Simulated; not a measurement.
# BeGeSb2: the cell at several levels of theory, part 4 of 4

The system is an ordered 4-atom cell of BeGeSb2 on the wurtzite lattice (P3m1), a generated structure that needn't be the ground state.

Plane waves. Earlier steps stand in the parts before.

**5. Relaxing with LDA**

The cell of step 2 is the starting point.

Input file input.yaml:

```yaml
crystal:
  lattice:
    - [4.1680124246, 0.0, 0.0]
    - [-2.0840062123, 3.609604643, 0.0]
    - [0.0, 0.0, 6.9007268975]
  atoms:
    - { symbol: Be, position: [0.3333333333, 0.6666666667, -0.0225705565] }
    - { symbol: Ge, position: [0.6666666667, 0.3333333333, 0.5213472065] }
    - { symbol: Sb, position: [0.3333333333, 0.6666666667, 0.3440324011] }
    - { symbol: Sb, position: [0.6666666667, 0.3333333333, 0.9071909489] }
kpoints:
  mp_grid: { grid: [6, 6, 4] }
hamiltonian:
  xc: lda
scf:
  occupations: { method: fermi_dirac, width: 0.02 }
relax:
  f_tol: 0.005
  cell: {}
```

Started as:

```sh
dft run input.yaml --threads 2 --pin off --max-ram 2211MiB --backend cpu --events-out ev --progress --plain --runs-dir out
```

The log of the run:

```text
Warning: RAYON_NUM_THREADS=2 ignored (pool sized by the plan → 2); use --threads N
Engine: dft, x86_64-unknown-linux-gnu
Pseudopotentials: kind: paw
Pseudopotential: Be, paw, valence charge 2, recommended cutoff 420 eV (normal), Be.paw
Pseudopotential: Ge, paw, valence charge 14, recommended cutoff 420 eV (normal), Ge.paw
Pseudopotential: Sb, paw, valence charge 15, recommended cutoff 420 eV (normal), Sb.paw
Functional definition: SPW92
  exchange = slater_x
  correlation = pw_c
Crystal: 4 atoms, lattice volume = 103.821 Å³
Basis set: ecut = 420 eV, 2009 PW (Γ)
Bands: 28, of which v1, the nominal top of the filled ones, is band 23 counted from 1 (22 counted from 0)
Symmetry: 6 space group operations
Space group: P3m1 (ITA 156), of the structure as read, at distance tolerance 4.7e-5 Å
k-points: 24 of 144 (time reversal used)
Non-local potential: Be, projectors of the file, l = 0: 2, l = 1: 2, l = 2: 1
Non-local potential: Ge, projectors of the file, l = 0: 2, l = 1: 2, l = 2: 3, l = 3: 1
Non-local potential: Sb, projectors of the file, l = 0: 2, l = 1: 2, l = 2: 2, l = 3: 2
PAW form: soft (Blöchl's): semilocal exchange-correlation on the pseudo side does not see the compensation charge
PAW frozen core: Be, regenerated for the run's functional, and the local potential with it (the file was generated under x = pbe(κ = 0.804, μ = 0.2195149727645171), c = pbe(β = 0.06672455060314922))
PAW frozen core: Ge, regenerated for the run's functional, and the local potential with it (the file was generated under x = pbe(κ = 0.804, μ = 0.2195149727645171), c = pbe(β = 0.06672455060314922))
PAW frozen core: Sb, regenerated for the run's functional, and the local potential with it (the file was generated under x = pbe(κ = 0.804, μ = 0.2195149727645171), c = pbe(β = 0.06672455060314922))
PAW one-centre angular grid: Be, 110 points (default); XC on 64 Gauss nodes
PAW one-centre angular grid: Ge, 590 points (default); XC on 64 Gauss nodes
PAW one-centre angular grid: Sb, 590 points (default); XC on 64 Gauss nodes
Initial density: superposition of atomic densities (neutral atoms: chi_scale 0, normalization atom), corrected by the library's trained network
Initial wavefunctions: pseudopotential atomic-orbital guess
Functional: x = slater, c = lda
SCF iter   1: F=—  HF=-16975.062947 eV  |F-HF|=—  |Δ(HF+E_count)|=         —  Δρ=5.90e-3  dr2=4.18e-2  ethr=1.77e-3  ⟨swp⟩=7.5  Hψ=3295  notcnv=0
preconditioner: auto → LDOS  [insulator: Δε(μ)=0.093 eV  Ē_g=7.873 eV  σ=0.020 eV  W_gap=0.79  n_scr=22 (ndim 8)  ℏωp=14.6 eV  f_vac=0.036  D(μ)=0.85/eV (n_scr^D=2)  ε∞_Penn≈4.4  β→1.0]
SCF iter   2: F=—  HF=-16975.052348 eV  |F-HF|=—  |Δ(HF+E_count)|=   1.06e-2  Δρ=2.10e-3  dr2=1.01e-2  ethr=9.09e-5  ⟨swp⟩=3.1  Hψ=1698  notcnv=0  defer=16
SCF iter   3: F=—  HF=-16975.050074 eV  |F-HF|=—  |Δ(HF+E_count)|=   2.27e-3  Δρ=1.11e-3  dr2=5.25e-3  ethr=2.20e-5  ⟨swp⟩=3.0  Hψ=1409  notcnv=0  defer=16
SCF iter   4: F=—  HF=-16975.048840 eV  |F-HF|=—  |Δ(HF+E_count)|=   1.23e-3  Δρ=2.65e-4  dr2=5.72e-5  ethr=1.14e-5  ⟨swp⟩=2.6  Hψ=1074  notcnv=0  defer=16
SCF iter   5: F=—  HF=-16975.048800 eV  |F-HF|=—  |Δ(HF+E_count)|=   3.95e-5  Δρ=5.40e-5  dr2=5.72e-6  ethr=1.24e-7  ⟨swp⟩=2.0  Hψ=1213  notcnv=0  defer=16
SCF iter   6: F=—  HF=-16975.048799 eV  |F-HF|=—  |Δ(HF+E_count)|=   1.10e-6  Δρ=1.56e-5  dr2=2.44e-7  ethr=1.24e-8  ⟨swp⟩=2.0  Hψ=967  notcnv=0  defer=16
SCF iter   7: F=-16975.048799 eV  HF=-16975.048799 eV  |F-HF|=5.33e-9  |Δ(HF+E_count)|=   1.57e-8  Δρ=4.67e-6  dr2=2.20e-8  ethr=2.17e-10  ⟨swp⟩=4.9  Hψ=2451  notcnv=0
SCF 1 converged in 7 iterations: F = -16975.048799 eV  dr2 = 2.20e-8
relax step   1: F+E_penalty+E_count = -16975.04879923 eV  Δ(F+E_penalty+E_count) = +0.000e0 eV  max|allowed force component| = 1.411e-1 eV/Å  Δτ_max = 0.0000 Å  P = -3.530 GPa  Ω = 103.821 Å³  (7 SCF iters, dr2 threshold 1.00e-7 eV, accepted)
Crystal: 4 atoms, lattice volume = 93.148 Å³
Basis set: ecut = 420 eV, 1811 PW (Γ)
Initial density: handed on by an earlier stage of this run
Initial wavefunctions: those handed on with the density
iter 1 solved again at ethr=2.70e-4 eV; its pass at ethr=3.10e-3 eV (dr2=1.24e-1 eV) is discarded
SCF iter   1: F=—  HF=-16975.125306 eV  |F-HF|=—  |Δ(HF+E_count)|=         —  Δρ=6.82e-3  dr2=1.27e-1  ethr=2.70e-4  ⟨swp⟩=1.0  Hψ=3688  notcnv=0
preconditioner: auto → LDOS  [metal: Δε(μ)=0.039 eV  Ē_g=8.376 eV  σ=0.020 eV  W_gap=0.39  n_scr=22 (ndim 8)  ℏωp=15.4 eV  f_vac=0.012  D(μ)=1.73/eV (n_scr^D=8)  β→1.0]
SCF iter   2: F=—  HF=-16975.092197 eV  |F-HF|=—  |Δ(HF+E_count)|=   3.31e-2  Δρ=1.73e-3  dr2=7.05e-3  ethr=2.70e-4  ⟨swp⟩=2.9  Hψ=975  notcnv=0
preconditioner: auto → Resta (q_TF=auto, 2.426 Å⁻¹)  ε∞=4.4  [insulator: Δε(μ)=0.110 eV  Ē_g=8.363 eV  σ=0.020 eV  W_gap=0.87  n_scr=22 (ndim 8)  ℏωp=15.4 eV  f_vac=0.018  D(μ)=0.46/eV (n_scr^D=0)  ε∞_Penn≈4.4  β→0.5]
SCF iter   3: F=—  HF=-16975.090776 eV  |F-HF|=—  |Δ(HF+E_count)|=   1.42e-3  Δρ=6.61e-4  dr2=5.09e-4  ethr=1.53e-5  ⟨swp⟩=2.2  Hψ=944  notcnv=0
SCF iter   4: F=—  HF=-16975.090725 eV  |F-HF|=—  |Δ(HF+E_count)|=   5.01e-5  Δρ=2.73e-4  dr2=8.40e-5  ethr=1.11e-6  ⟨swp⟩=2.0  Hψ=1064  notcnv=0
SCF iter   5: F=—  HF=-16975.090708 eV  |F-HF|=—  |Δ(HF+E_count)|=   1.79e-5  Δρ=1.03e-4  dr2=1.48e-5  ethr=1.83e-7  ⟨swp⟩=2.0  Hψ=979  notcnv=0
SCF iter   6: F=—  HF=-16975.090701 eV  |F-HF|=—  |Δ(HF+E_count)|=   6.17e-6  Δρ=3.28e-5  dr2=1.61e-6  ethr=3.21e-8  ⟨swp⟩=2.0  Hψ=973  notcnv=0
SCF iter   7: F=-16975.090702 eV  HF=-16975.090702 eV  |F-HF|=1.60e-8  |Δ(HF+E_count)|=   1.78e-7  Δρ=9.58e-6  dr2=8.17e-8  ethr=8.70e-10  ⟨swp⟩=5.0  Hψ=2187  notcnv=0
SCF 2 converged in 7 iterations: F = -16975.090702 eV  dr2 = 8.17e-8
relax step   2: F+E_penalty+E_count = -16975.09070153 eV  Δ(F+E_penalty+E_count) = -4.190e-2 eV  max|allowed force component| = 2.905e-1 eV/Å  Δτ_max = 0.0075 Å  P = +2.911 GPa  Ω = 93.148 Å³  energy of the carried Pulay correction = +2.028e-3 eV  (7 SCF iters, dr2 threshold 4.00e-7 eV, accepted)
Crystal: 4 atoms, lattice volume = 97.535 Å³
Basis set: ecut = 420 eV, 1919 PW (Γ)
iter 1 solved again at ethr=6.28e-5 eV; its pass at ethr=3.10e-3 eV (dr2=2.89e-2 eV) is discarded
SCF iter   1: F=—  HF=-16975.135005 eV  |F-HF|=—  |Δ(HF+E_count)|=         —  Δρ=3.02e-3  dr2=2.94e-2  ethr=6.28e-5  ⟨swp⟩=1.9  Hψ=3735  notcnv=0
preconditioner: auto → LDOS  [metal: Δε(μ)=0.034 eV  Ē_g=8.125 eV  σ=0.020 eV  W_gap=0.40  n_scr=22 (ndim 8)  ℏωp=15.0 eV  f_vac=0.030  D(μ)=1.61/eV (n_scr^D=2)  β→1.0]
SCF iter   2: F=—  HF=-16975.127639 eV  |F-HF|=—  |Δ(HF+E_count)|=   7.37e-3  Δρ=8.67e-4  dr2=2.29e-3  ethr=6.28e-5  ⟨swp⟩=2.8  Hψ=937  notcnv=0
SCF iter   3: F=—  HF=-16975.127449 eV  |F-HF|=—  |Δ(HF+E_count)|=   1.89e-4  Δρ=5.23e-4  dr2=1.28e-3  ethr=4.98e-6  ⟨swp⟩=2.1  Hψ=1068  notcnv=0
SCF iter   4: F=—  HF=-16975.127234 eV  |F-HF|=—  |Δ(HF+E_count)|=   2.15e-4  Δρ=3.10e-4  dr2=4.44e-4  ethr=2.79e-6  ⟨swp⟩=2.0  Hψ=1279  notcnv=0
SCF iter   5: F=—  HF=-16975.127145 eV  |F-HF|=—  |Δ(HF+E_count)|=   8.94e-5  Δρ=9.03e-5  dr2=2.68e-5  ethr=9.65e-7  ⟨swp⟩=2.0  Hψ=768  notcnv=0
SCF iter   6: F=—  HF=-16975.127142 eV  |F-HF|=—  |Δ(HF+E_count)|=   2.62e-6  Δρ=1.54e-5  dr2=9.10e-7  ethr=5.82e-8  ⟨swp⟩=2.0  Hψ=982  notcnv=0
SCF iter   7: F=-16975.127142 eV  HF=-16975.127142 eV  |F-HF|=4.32e-9  |Δ(HF+E_count)|=   1.80e-7  Δρ=3.40e-6  dr2=9.57e-9  ethr=8.70e-10  ⟨swp⟩=5.0  Hψ=2274  notcnv=0
SCF 3 converged in 7 iterations: F = -16975.127142 eV  dr2 = 9.57e-9
relax step   3: F+E_penalty+E_count = -16975.12714211 eV  Δ(F+E_penalty+E_count) = -3.644e-2 eV  max|allowed force component| = 5.674e-2 eV/Å  Δτ_max = 0.0139 Å  P = -0.274 GPa  Ω = 97.535 Å³  energy of the carried Pulay correction = +1.168e-3 eV  (7 SCF iters, dr2 threshold 4.00e-7 eV, accepted)
Crystal: 4 atoms, lattice volume = 97.237 Å³
Basis set: ecut = 420 eV, 1907 PW (Γ)
iter 1 solved again at ethr=7.52e-7 eV; its pass at ethr=3.10e-3 eV (dr2=3.46e-4 eV) is discarded
SCF iter   1: F=—  HF=-16975.127910 eV  |F-HF|=—  |Δ(HF+E_count)|=         —  Δρ=3.66e-4  dr2=3.73e-4  ethr=7.52e-7  ⟨swp⟩=2.0  Hψ=3574  notcnv=0
preconditioner: auto → LDOS  [insulator: Δε(μ)=0.134 eV  Ē_g=8.157 eV  σ=0.020 eV  W_gap=0.84  n_scr=22 (ndim 8)  ℏωp=15.1 eV  f_vac=0.026  D(μ)=0.67/eV (n_scr^D=2)  ε∞_Penn≈4.4  β→1.0]
SCF iter   2: F=—  HF=-16975.127827 eV  |F-HF|=—  |Δ(HF+E_count)|=   8.28e-5  Δρ=1.77e-4  dr2=8.37e-5  ethr=7.52e-7  ⟨swp⟩=2.0  Hψ=1183  notcnv=0
SCF iter   3: F=—  HF=-16975.127811 eV  |F-HF|=—  |Δ(HF+E_count)|=   1.60e-5  Δρ=9.22e-5  dr2=3.70e-5  ethr=1.82e-7  ⟨swp⟩=2.0  Hψ=1223  notcnv=0
SCF iter   4: F=-16975.127802 eV  HF=-16975.127803 eV  |F-HF|=3.32e-7  |Δ(HF+E_count)|=   8.48e-6  Δρ=1.68e-5  dr2=3.66e-7  ethr=8.70e-10  ⟨swp⟩=4.1  Hψ=2854  notcnv=0
SCF 4 converged in 4 iterations: F = -16975.127802 eV  dr2 = 3.66e-7
relax step   4: F+E_penalty+E_count = -16975.12780250 eV  Δ(F+E_penalty+E_count) = -6.604e-4 eV  max|allowed force component| = 2.645e-2 eV/Å  Δτ_max = 0.0053 Å  P = -0.042 GPa  Ω = 97.237 Å³  energy of the carried Pulay correction = +1.225e-3 eV  (4 SCF iters, dr2 threshold 4.00e-7 eV, accepted)
Crystal: 4 atoms, lattice volume = 97.143 Å³
Basis set: ecut = 420 eV, 1883 PW (Γ)
iter 1 solved again at ethr=2.89e-8 eV; its pass at ethr=3.10e-3 eV (dr2=1.33e-5 eV) is discarded
SCF iter   1: F=—  HF=-16975.127896 eV  |F-HF|=—  |Δ(HF+E_count)|=         —  Δρ=1.09e-4  dr2=1.53e-5  ethr=2.89e-8  ⟨swp⟩=3.0  Hψ=3640  notcnv=0
preconditioner: auto → LDOS  [insulator: Δε(μ)=0.121 eV  Ē_g=8.158 eV  σ=0.020 eV  W_gap=0.82  n_scr=22 (ndim 8)  ℏωp=15.1 eV  f_vac=0.025  D(μ)=0.68/eV (n_scr^D=2)  ε∞_Penn≈4.4  β→1.0]
SCF iter   2: F=—  HF=-16975.127892 eV  |F-HF|=—  |Δ(HF+E_count)|=   4.37e-6  Δρ=3.63e-5  dr2=2.81e-6  ethr=2.89e-8  ⟨swp⟩=2.1  Hψ=882  notcnv=0
SCF iter   3: F=—  HF=-16975.127891 eV  |F-HF|=—  |Δ(HF+E_count)|=   7.06e-7  Δρ=1.34e-5  dr2=8.20e-7  ethr=6.11e-9  ⟨swp⟩=2.0  Hψ=1102  notcnv=0
SCF iter   4: F=-16975.127891 eV  HF=-16975.127891 eV  |F-HF|=3.04e-8  |Δ(HF+E_count)|=   1.86e-7  Δρ=4.29e-6  dr2=3.13e-8  ethr=9.50e-11  ⟨swp⟩=3.9  Hψ=2776  notcnv=0
SCF 5 converged in 4 iterations: F = -16975.127891 eV  dr2 = 3.13e-8
relax step   5: F+E_penalty+E_count = -16975.12789069 eV  Δ(F+E_penalty+E_count) = -8.819e-5 eV  max|allowed force component| = 2.258e-3 eV/Å  Δτ_max = 0.0018 Å  P = +0.004 GPa  Ω = 97.143 Å³  energy of the carried Pulay correction = +1.244e-3 eV  (4 SCF iters, dr2 threshold 4.37e-8 eV, accepted)
Initial wavefunctions: pseudopotential atomic-orbital guess (no wavefunctions were taken with the density)
iter 1 solved again at ethr=1.29e-6 eV; its pass at ethr=3.10e-3 eV (dr2=5.92e-4 eV) is discarded
SCF iter   1: F=—  HF=-16975.126565 eV  |F-HF|=—  |Δ(HF+E_count)|=         —  Δρ=5.71e-5  dr2=4.36e-7  ethr=1.29e-6  ⟨swp⟩=2.9  Hψ=4706  notcnv=0
eigensolver tolerance schedule: the retry pair's looser diagonalisation over-reported the residual by 1356.20 of it (diagonalisation noise at 1.29 of the residual, at the tolerance the schedule requests for it); recorded, not acted on — ethr = c·dr2/N_el stays at c = 1.0e-1
preconditioner: auto → LDOS  [insulator: Δε(μ)=0.121 eV  Ē_g=8.159 eV  σ=0.020 eV  W_gap=0.82  n_scr=22 (ndim 8)  ℏωp=15.1 eV  f_vac=0.025  D(μ)=0.68/eV (n_scr^D=2)  ε∞_Penn≈4.4  β→1.0]
SCF iter   2: F=—  HF=-16975.126569 eV  |F-HF|=—  |Δ(HF+E_count)|=   4.50e-6  Δρ=2.57e-5  dr2=5.69e-7  ethr=9.49e-10  ⟨swp⟩=2.9  Hψ=1299  notcnv=0
SCF iter   3: F=—  HF=-16975.126569 eV  |F-HF|=—  |Δ(HF+E_count)|=   5.07e-7  Δρ=9.10e-6  dr2=2.57e-7  ethr=9.49e-10  ⟨swp⟩=2.0  Hψ=1109  notcnv=0
SCF iter   4: F=—  HF=-16975.126569 eV  |F-HF|=—  |Δ(HF+E_count)|=   8.46e-8  Δρ=2.93e-6  dr2=1.31e-8  ethr=5.58e-10  ⟨swp⟩=2.0  Hψ=982  notcnv=0
SCF iter   5: F=—  HF=-16975.126569 eV  |F-HF|=—  |Δ(HF+E_count)|=   9.19e-9  Δρ=5.63e-7  dr2=1.78e-10  ethr=2.85e-11  ⟨swp⟩=2.0  Hψ=982  notcnv=0
SCF iter   6: F=-16975.126569 eV  HF=-16975.126569 eV  |F-HF|=3.64e-12  |Δ(HF+E_count)|=  1.20e-10  Δρ=1.72e-7  dr2=1.29e-11  ethr=1.00e-12  ⟨swp⟩=5.0  Hψ=2581  notcnv=0
SCF 6 converged in 6 iterations: F = -16975.126569 eV  dr2 = 1.29e-11
relax step   6: F+E_penalty+E_count = -16975.12656879 eV  Δ(F+E_penalty+E_count) = +1.322e-3 eV  max|allowed force component| = 2.298e-3 eV/Å  Δτ_max = 0.0000 Å  P = +0.006 GPa  Ω = 97.143 Å³  stress off target by 1.13e-2 GPa  SCF on the basis re-selected at this cell (its energy is not comparable with the rows above)  (6 SCF iters)
basis re-selected at this cell: Δ(F+E_penalty+E_count) = +1.322e-3 eV, ΔP = +0.002 GPa vs the last step (what re-selecting the basis moved, of the pressure what is left beyond the Pulay correction that the steps carried, after the strain that the cell walked since its last selection, with what the two solves' SCF thresholds leave and, on support functions, any second-order correction that the steps lacked; it is no measure of the basis error at this ecutwfc). This SCF's stress stands 1.13e-2 GPa from its target on what of the cell is left free (relax.cell.stress_tol is 5.00e-2 GPa) and its largest allowed force component is 2.30e-3 eV/Å (relax.f_tol is 5.00e-3 eV/Å): within both
SCF converged after 6 iterations
Free energy (F): -16975.126569 eV
Harris-Foulkes:  -16975.126569 eV  (|F-HF|=3.64e-12)
Internal energy: -16975.125578 eV  (E = F + TS)
E sigma→0 (E₀):  -16975.126073 eV
Entropy (-TS):   -0.000991 eV (-0.248 meV/atom)
Fermi energy:    8.201189 eV
--- Per-component energies (eV) ---
  E_band       = -533.151891
  E_kinetic    = 549.984784
  E_local      = -6162.487040  (includes V_loc(G=0)·N_el)
  E_nonlocal   = 1160.712190
  E_hartree    = 2755.838496
  E_xc         = -370.327042
  E_vxc        = -280.420608  (∫ρ·V_xc dr)
  E_paw        = -10851.607960  (= ΣΔE_a)
  E_vpaw       = -1312.618428  (= ΣTr[D̂ρ^β])
  E_aug_tail   = 0.000265  (compensation charges beyond the density's cutoff)
  E_ewald      = -4060.295531
  E_core_change = 3.056260  (= ΣΔE_core)
  E_smearing   = -0.000991  (= −TS)
  E_closure    = -0.000000  (closes the sum)
  Σ components = -16975.126569   (vs F -16975.126569, Δ=0.00e0)
--- Forces (eV/Å), atoms counted from 1 ---
  atom   1  Be     0.00000000     0.00000000     0.00184263
  atom   2  Ge    -0.00000000     0.00000000     0.00210609
  atom   3  Sb     0.00000000     0.00000000    -0.00229892
  atom   4  Sb    -0.00000000     0.00000000    -0.00165388
  max |Σ_I F_I| component: 4.07e-6 eV/Å
--- Stress (GPa, compression-positive) ---
        0.011288       0.000000      -0.000000
        0.000000       0.011288       0.000000
       -0.000000      -0.000000      -0.004152
  P = ⅓ Tr σ = 0.0061 GPa (0.061 kbar)
--- Relaxed structure (5 steps of the walk, 5 accepted, 1 SCFs on fresh bases) ---
  F+E_penalty+E_count = -16975.12656879 eV   max|allowed force component| = 2.298e-3 eV/Å   (the final SCF, on the basis selected at the relaxed cell)
  cell:  # Å, volume = 97.1425 Å³
    - [4.077606406855995, -3.3456947489565736e-18, 6.796607394568326e-18]
    - [-2.0388032034279977, 3.5313107349714774, -3.3983036972841623e-18]
    - [1.1252733121086885e-17, -3.7703317779832818e-34, 6.746339862698018]
  atoms:
    - { symbol: Be, position: [0.33333333333333326, 0.6666666666666666, -0.021687816238115457] }
    - { symbol: Ge, position: [0.6666666666666666, 0.3333333333333333, 0.5212922841003274] }
    - { symbol: Sb, position: [0.33333333333333326, 0.6666666666666666, 0.3433408467470895] }
    - { symbol: Sb, position: [0.6666666666666666, 0.3333333333333333, 0.9070546853906984] }
```

Run time: 41 s. Hardware: 2 threads of Intel Xeon at 2.50GHz (Skylake/Cascade Lake), shared host; peak memory 0.4 GiB.

The steps:

```tsv
step	energy change (meV/atom)	largest force (eV/Å)	pressure (GPa)	volume (Å³/atom)
1	0.0	0.1411	-3.53	25.955
2	-10.5	0.2905	2.91	23.287
3	-19.6	0.0567	-0.27	24.384
4	-19.8	0.0264	-0.04	24.309
5	-19.8	0.0023	0.00	24.286
6	-19.4	0.0023	0.01	24.286
```

Step 6 solves the same cell on a plane-wave basis chosen anew, so the energy can jump there without a move.

The table lists every geometry solved, with passes on a fresh basis, whose energies don't compare exactly with the rows above.

|  | before | after | change |
| --- | --- | --- | --- |
| a (Å) | 4.168 | 4.078 | -2.17 % |
| c (Å) | 6.901 | 6.746 | -2.24 % |
| volume (Å³/atom) | 25.955 | 24.286 | -6.43 % |
| shortest distance (Å) | 2.455 | 2.403 | -2.12 % |
| space group | P3m1 | P3m1 | same |

**6. Relaxation with HSE06**

Start: the result of step 3.

Input file input.yaml:

```yaml
crystal:
  lattice:
    - [4.1402637512, 0.0, 0.0]
    - [-2.0701318756, 3.5855735869, 0.0]
    - [0.0, 0.0, 6.8599833395]
  atoms:
    - { symbol: Be, position: [0.3333333333, 0.6666666667, -0.0224464881] }
    - { symbol: Ge, position: [0.6666666667, 0.3333333333, 0.5215349368] }
    - { symbol: Sb, position: [0.3333333333, 0.6666666667, 0.3465829821] }
    - { symbol: Sb, position: [0.6666666667, 0.3333333333, 0.9043285692] }
kpoints:
  mp_grid: { grid: [6, 6, 2] }
hamiltonian:
  xc: hse06
scf:
  occupations: { method: fermi_dirac, width: 0.02 }
relax:
  f_tol: 0.005
  cell: {}
output:
  write_density: true
  write_potential: true
  elf: true
  volumetric_format: npy
```

Started as:

```sh
dft run input.yaml --threads 2 --pin off --max-ram 2211MiB --backend cpu --events-out ev --progress --plain --runs-dir out
```

The log of the run (excerpt; [...] marks lines left out):

```text
Warning: RAYON_NUM_THREADS=2 ignored (pool sized by the plan → 2); use --threads N
[...]
Pseudopotentials: kind: paw
Pseudopotential: Be, paw, valence charge 2, recommended cutoff 420 eV (normal), Be.paw
Pseudopotential: Ge, paw, valence charge 14, recommended cutoff 420 eV (normal), Ge.paw
Pseudopotential: Sb, paw, valence charge 15, recommended cutoff 420 eV (normal), Sb.paw
Functional definition: HSE06
[...]
Crystal: 4 atoms, lattice volume = 101.838 Å³
[...]
    - [4.138424069760721, 0.0, -5.691726233731072e-35]
    - [-2.0692120348803607, 3.5839803760457687, 4.3661365997903974e-33]
    - [-9.430594156015288e-35, 8.298922857293452e-33, 6.814184122043238]
  atoms:
    - { symbol: Be, position: [0.33333333333333326, 0.6666666666666666, -0.0243377550815147] }
    - { symbol: Ge, position: [0.6666666666666666, 0.3333333333333333, 0.5217928242243225] }
    - { symbol: Sb, position: [0.33333333333333326, 0.6666666666666666, 0.3462251458806514] }
    - { symbol: Sb, position: [0.6666666666666666, 0.3333333333333333, 0.9063197849765405] }
```

Run time: 10 min. Hardware: 2 threads of Intel Xeon at 2.50GHz (Skylake/Cascade Lake), shared host; peak memory 2 GiB.

The path of the relaxation:

```tsv
step	energy change (meV/atom)	largest force (eV/Å)	pressure (GPa)	volume (Å³/atom)
1	0.0	0.0698	-0.41	25.459
2*	0.6	0.1391	0.34	25.095
3	-0.7	0.0075	-0.01	25.273
4	-0.7	0.0022	0.00	25.267
5	-0.7	0.0022	0.00	25.267
```

A star marks a trial step that the optimiser took back.

The table lists every geometry solved, with passes on a fresh basis, whose energies don't compare exactly with the rows above.

```
                       before   after   change
                a (Å)   4.140   4.138  -0.04 %
                c (Å)   6.860   6.814  -0.67 %
     volume (Å³/atom)  25.459  25.267  -0.76 %
shortest distance (Å)   2.443   2.436  -0.29 %
          space group    P3m1    P3m1     same
```

**7. The cells side by side**

This closing draws on all 4 parts.

```
 level  a (Å)  c (Å)  volume (Å³/atom)  space group  SCF geometries
   PBE  4.168  6.901            25.955         P3m1               8
r2SCAN  4.140  6.860            25.459         P3m1               6
PBEsol  4.115  6.804            24.944         P3m1               6
   LDA  4.078  6.746            24.286         P3m1               6
 HSE06  4.138  6.814            25.267         P3m1               5
```

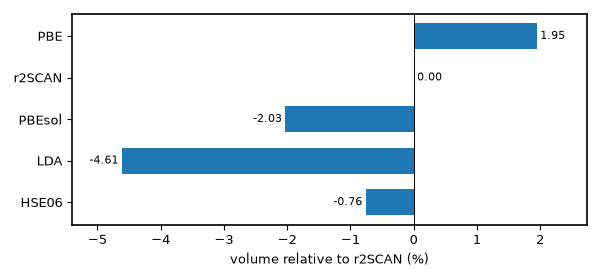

Relaxed volume of each level against r2SCAN.

In words: From the start to the first minimum the volume moved by +15.1 %. LDA gives the smallest cell and PBE the largest; they differ by 6.9 % in volume, a mean of 2.2 % in length. The meshes differ: PBE 6×6×4, r2SCAN 6×6×4, PBEsol 6×6×4, LDA 6×6×4, HSE06 6×6×2.
